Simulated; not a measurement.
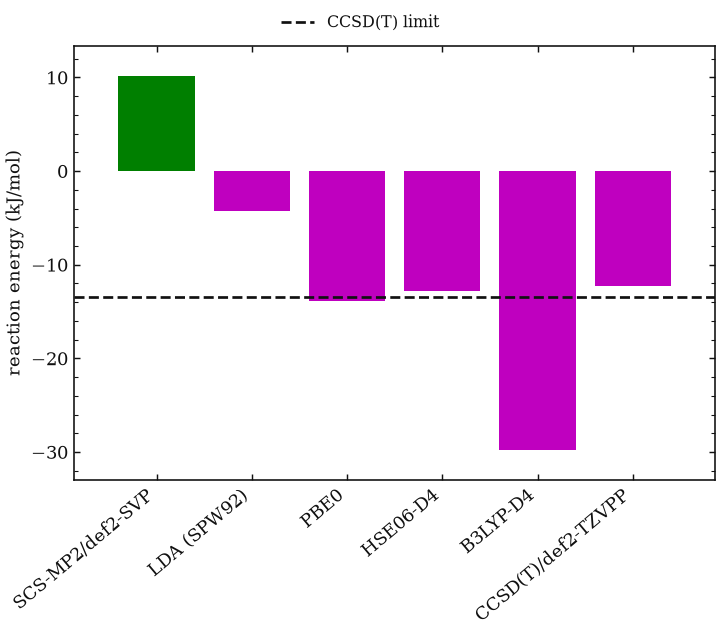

Electronic reaction energy of C₃H₈ (CCC) + H ([H]) [doublet] → C₃H₇ (C[CH]C) [doublet] + H₂ ([H][H]) (SMILES in brackets) at several levels (functionals in def2-TZVPP unless a basis is named), isolated molecules at PBE0-D4 triple-zeta geometries, minima by their frequencies, no zero-point or thermal terms. The line is frozen-core CCSD(T) at the basis limit (MP2 extrapolated from triple and quadruple zeta, plus CCSD(T) less MP2 in a smaller set). No dispersion term is added to PBE0. The distance of SCS-MP2/def2-SVP and CCSD(T)/def2-TZVPP to the limit includes basis error.

Which level comes closest to the line (CCSD(T) limit), and which misses most?

Answer. Closest PBE0 (−13.9 kJ/mol), against −13.5 kJ/mol; farthest SCS-MP2/def2-SVP (10.2 kJ/mol).

Give the values.

Answer.
```tsv
level	kJ/mol	less CCSD(T) limit
SCS-MP2/def2-SVP	10.2	23.6
LDA (SPW92)	−4.2	9.2
PBE0	−13.9	−0.4
HSE06-D4	−12.8	0.7
B3LYP-D4	−29.8	−16.4
CCSD(T)/def2-TZVPP	−12.3	1.2
CCSD(T) limit	−13.5	0.0
```
